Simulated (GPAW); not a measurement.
# Sn chain with a Zn atom on top of one atom: one junction, four ways to compute it

The conductance of a Sn chain with a Zn atom on top of one atom at zero bias, for electrons of each energy, on one geometry (GPAW), by PBE and DZP basis; PBE and SZP basis; PBE and SZ basis; RPBE and DZP basis. SZ, SZP and DZP are atomic-orbital bases of growing size. The atoms stand where they were built, without relaxation. Spin–orbit coupling is left out. Both spins are treated alike.

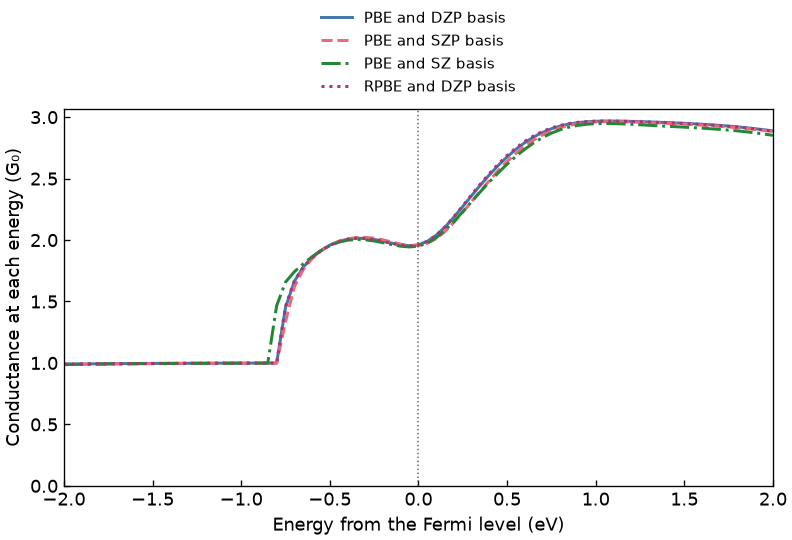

```
               run  conductance at the Fermi level (G₀ = 2e²/h)
 PBE and DZP basis                                         1.96
 PBE and SZP basis                                         1.95
  PBE and SZ basis                                         1.95
RPBE and DZP basis                                         1.96
```

At the Fermi level the conductances lie within 1 % of each other. The largest difference from the first one anywhere in the window is 0.47 G₀.

Wall times in the study that this comes from, which may hold more runs than are used here (GPAW, transmission, ZnSn11, 12 atoms, k-mesh 1×1×3, transverse mesh 1×1), all on 1 thread of Arm Neoverse N1, shared host:

| level | basis | wall time |
| --- | --- | --- |
| PBE, LCAO | dzp | 82 s |
| PBE, LCAO | szp(dzp) | 63 s |
| PBE, LCAO | sz(dzp) | 47 s |
| RPBE, LCAO | dzp | 91 s |
